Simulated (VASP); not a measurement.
# Electron bands of 1T-PtTe₂ bilayer, by element

1T-PtTe₂ bilayer, with a = 3.958 Å in the plane. An r²SCAN calculation by VASP (a plane-wave cutoff of 350 eV and 9 × 9 × 1 k-points). The size of the dots shows how much of each state lies on each element, as shares of the weight projected on atoms.

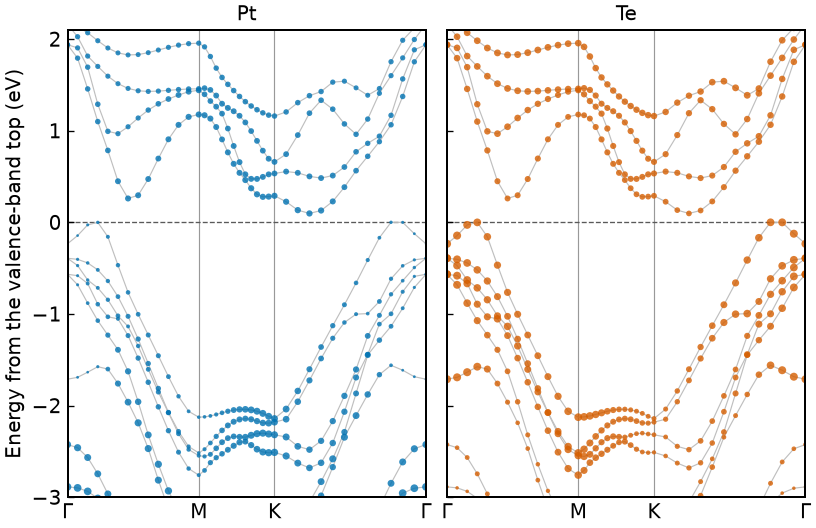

At the valence-band top, between Γ and K (about 23 % of the way from Γ), 84 % of the weight lies on Te and 16 % on Pt. At the conduction-band bottom, between K and Γ (about 23 % of the way from K), 55 % of the weight lies on Pt and 45 % on Te. On the lines shown, the highest filled state is between Γ and K (about 23 % of the way from Γ), the lowest empty one between K and Γ (about 23 % of the way from K). That makes an indirect gap of 0.10 eV. Vertical transitions start at 0.92 eV, between Γ and M (about 38 % of the way from Γ). Another maximum, between Γ and M (about 23 % of the way from Γ), lies only 1 meV lower. Spin–orbit coupling is left out.

Run time: 1.7 min on 4 MPI ranks of AMD EPYC 9R45 (Zen 5), shared host (VASP, SCF and bands, r2SCAN+rVV10, Te2Pt, 6 atoms, k-mesh 9×9×1, cutoff 350 eV).
